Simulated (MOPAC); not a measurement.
# MNDO run of AlSiH5SO2 (SMILES [OH][Al]([SH])[O][SiH3])

Aim: the vertical ionisation energy of AlSiH5SO2 at MNDO, from 2 runs. 

Program for the calculation: MOPAC 23.2.5.

**1. The structure to begin with**

AlSiH5SO2: 10 atoms, total charge 0, spin state singlet. SMILES: `[OH][Al]([SH])[O][SiH3]`. The shape was relaxed beforehand at MNDO. This is one conformer, not always the lowest.

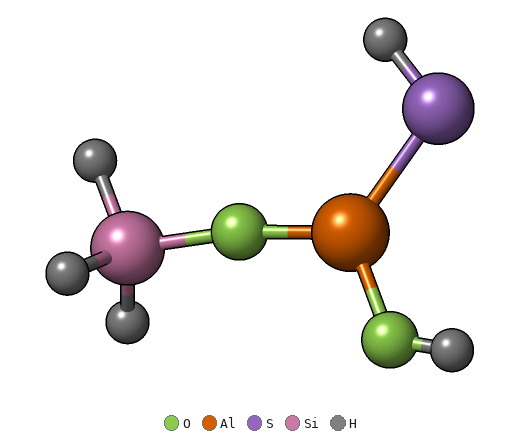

Viewed from a chosen angle; oxygen green, aluminium orange, sulfur purple, silicon pink, hydrogen grey.

**2. Vibrational wavenumbers at MNDO**

Contents of mol.mop:

```
MNDO FORCE THERMO(298,398,100) THREADS=1 AUX(PRECISION=6)
AlH5O2SSi charge 0
[OH][Al]([SH])[O][SiH3]
O     -1.703361 +1     0.968601 +1     1.484368 +1
Al    -0.162468 +1     0.857763 +1     0.870794 +1
S      1.351893 +1     2.088030 +1     1.531412 +1
O      0.072463 +1    -0.268879 +1    -0.269978 +1
Si     0.074099 +1    -1.448895 +1    -1.385495 +1
H     -1.971357 +1     1.571167 +1     2.141153 +1
H      2.397499 +1     1.737528 +1     0.851577 +1
H     -0.773851 +1    -1.095761 +1    -2.421217 +1
H     -0.343690 +1    -2.631298 +1    -0.799338 +1
H      1.365766 +1    -1.594886 +1    -1.865930 +1
```

Started as:

```
mopac mol.mop
```

mol.out:

```text
MOPAC v23.2.5
MNDO CALCULATION RESULTS
[...]
           Empirical Formula: H5 O2 Al S Si  =    10 atoms
      MOLECULAR POINT GROUP   :   Cs
[...]
 DIPOLE           X         Y         Z       TOTAL
 POINT-CHG.    -0.037    -0.118    -0.001     0.123
 HYBRID         0.442    -0.851    -0.003     0.959
 SUM            0.405    -0.969    -0.004     1.050
          GRADIENT NORM =   0.09424
[...]
          ZERO POINT ENERGY      36.476 KCAL/MOL
[...]
 FREQUENCY            91.42         O  1 -- Al 2         +20.9% (442.0%)      7.5%
[...]
 FREQUENCY           128.07         O  4 -- Si 5         +32.4% (233.8%)      0.0%
[...]
 FREQUENCY          2313.77         Si 5 -- H  9         +49.8% ( 71.6%)     97.3%
[...]
 FREQUENCY          2349.70         Si 5 -- H 10         +35.1% ( 58.0%)     98.0%
[...]
 FREQUENCY          3037.57         S  3 -- H  7         +99.9% (100.0%)    100.0%
[...]
 FREQUENCY          4137.50         O  1 -- H  6         +99.6% (100.0%)     99.9%
[...]
   TEMP. (K)   PARTITION FUNCTION   H.O.F.    ENTHALPY  HEAT CAPACITY ENTROPY
                                   KCAL/MOL   CAL/MOLE    CAL/K/MOL  CAL/K/MOL
 298.00  VIB.     0.6393D+02                  3203.8229    20.8182    19.0135
         ROT.     0.3799D+06                   888.2803     2.9808    28.5120
         INT.     0.2429D+08                  4092.1032    23.7990    47.5254
         TRA.     0.1338D+28                  1480.4672     4.9680    40.3610
         TOT.                     -193.467    5572.5704    28.7670    87.8864
 298.00  VIB.     0.6393D+02                  3203.8229    20.8182    19.0135
         ROT.     0.3799D+06                   888.2803     2.9808    28.5120
[...]
           FORCE CONSTANT IN CARTESIAN COORDINATES (Millidynes/A)
    ATOM   CHEMICAL       X               Y               Z
   NUMBER   SYMBOL  FORCE CONSTANT  FORCE CONSTANT  FORCE CONSTANT
      1       O        7.720558        6.814051        0.224936
      2      Al        6.872809        6.697288        0.682420
      3       S        5.680368        2.579227        0.092623
      4       O        2.299591        9.670933        0.697400
      5      Si        5.476288        7.571711        5.319902
      6       H        3.659472        6.338668        0.094677
      7       H        4.959720        0.631628        0.026928
      8       H        0.722813        1.053853        2.217021
      9       H        0.722194        1.054688        2.216805
     10       H        3.112814        0.412069        0.341098
[...]
 * JOB ENDED NORMALLY *
[...]
```

Wall time 0.18 s (1 thread of Intel Xeon Platinum 8488C (Sapphire Rapids), shared host).

**3. The doublet cation: the energy at MNDO**

Contents of run.mop:

```
MNDO DOUBLET CHARGE=1 DISP 1SCF AUX(PRECISION=9) THREADS=1


O     -1.703361 +1     0.968601 +1     1.484368 +1
Al    -0.162468 +1     0.857763 +1     0.870794 +1
S      1.351893 +1     2.088030 +1     1.531412 +1
O      0.072463 +1    -0.268879 +1    -0.269978 +1
Si     0.074099 +1    -1.448895 +1    -1.385495 +1
H     -1.971357 +1     1.571167 +1     2.141153 +1
H      2.397499 +1     1.737528 +1     0.851577 +1
H     -0.773851 +1    -1.095761 +1    -2.421217 +1
H     -0.343690 +1    -2.631298 +1    -0.799338 +1
H      1.365766 +1    -1.594886 +1    -1.865930 +1
```

Started as:

```
mopac run.mop
```

run.out:

```text
MOPAC v23.2.5
MNDO CALCULATION RESULTS
[...]
           Empirical Formula: H5 O2 Al S Si  =    10 atoms
      MOLECULAR POINT GROUP   :   Cs
[...]
     SCF FIELD WAS ACHIEVED
[...]
                              SUM =         22.62429 KCAL/MOL = FINAL HEAT OF FORMATION
          TOTAL ENERGY            =      -1075.11205 EV
          ELECTRONIC ENERGY       =      -2928.67458 EV
          CORE-CORE REPULSION     =       1853.56253 EV
          COSMO AREA              =        157.97 SQUARE ANGSTROMS
          COSMO VOLUME            =        152.12 CUBIC ANGSTROMS
          IONIZATION POTENTIAL    =         14.535332 EV
          ALPHA SOMO LUMO (EV)    =        -14.559 -6.257
          BETA  SOMO LUMO (EV)    =        -14.535 -8.894
          NO. OF ALPHA ELECTRONS  =         15
          NO. OF BETA  ELECTRONS  =         14
          MOLECULAR WEIGHT        =        124.1653         POINT GROUP:  Cs
[...]
                             CARTESIAN COORDINATES
   1    O       -1.703361000     0.968601000     1.484368000
   2   Al       -0.162468000     0.857763000     0.870794000
   3    S        1.351893000     2.088030000     1.531412000
   4    O        0.072463000    -0.268879000    -0.269978000
   5   Si        0.074099000    -1.448895000    -1.385495000
   6    H       -1.971357000     1.571167000     2.141153000
   7    H        2.397499000     1.737528000     0.851577000
   8    H       -0.773851000    -1.095761000    -2.421217000
   9    H       -0.343690000    -2.631298000    -0.799338000
  10    H        1.365766000    -1.594886000    -1.865930000
           Empirical Formula: H5 O2 Al S Si  =    10 atoms
[...]
              NET ATOMIC CHARGES AND DIPOLE CONTRIBUTIONS
  ATOM NO.   TYPE          CHARGE      No. of ELECS.   s-Pop       p-Pop
    1          O          -0.448876        6.4489     1.77150     4.67738
    2         Al           0.979438        2.0206     0.72350     1.29706
    3          S           0.423787        5.5762     1.85287     3.72334
    4          O          -0.794271        6.7943     1.74067     5.05360
    5         Si           1.662200        2.3378     0.99619     1.34161
    6          H           0.224051        0.7759     0.77595
    7          H           0.060229        0.9398     0.93977
    8          H          -0.363739        1.3637     1.36374
    9          H          -0.363077        1.3631     1.36308
   10          H          -0.379741        1.3797     1.37974
 DIPOLE           X         Y         Z       TOTAL
 POINT-CHG.     3.403     4.996     3.587     7.029
 HYBRID         0.622    -0.195    -0.392     0.761
 SUM            4.025     4.801     3.195     7.033
[...]
                    (S**2)  =    0.755405
[...]
 * JOB ENDED NORMALLY *
[...]
```

Wall time 0.04 s (1 thread of Intel Xeon Platinum 8488C (Sapphire Rapids), shared host).

**4. Outcome**

Level: MNDO.

| quantity | value |
| --- | --- |
| run 2, MNDO: heat of formation | -193.5 kcal/mol |
| run 2, MNDO: lowest harmonic wavenumber | 91 cm⁻¹ |
| run 2, MNDO: highest harmonic wavenumber | 4138 cm⁻¹ |
| run 2, MNDO: zero-point energy | 152.6 kJ/mol |
| doublet cation: total energy | -39.50964 Eh |
| doublet cation: HOMO energy (over α and β) | -14.54 eV |
| doublet cation: LUMO energy (over α and β) | -8.89 eV |
| doublet cation: heat of formation | 22.6 kcal/mol |
| doublet cation: ⟨S²⟩ | 0.755 |
| vertical ionisation energy (to the doublet cation) | 9.371 eV |

**Reading.** Removing an electron at fixed nuclei costs 9.37 eV (216 kcal/mol). All 24 modes (run 2, MNDO) are real, so the shape is a minimum at this level.
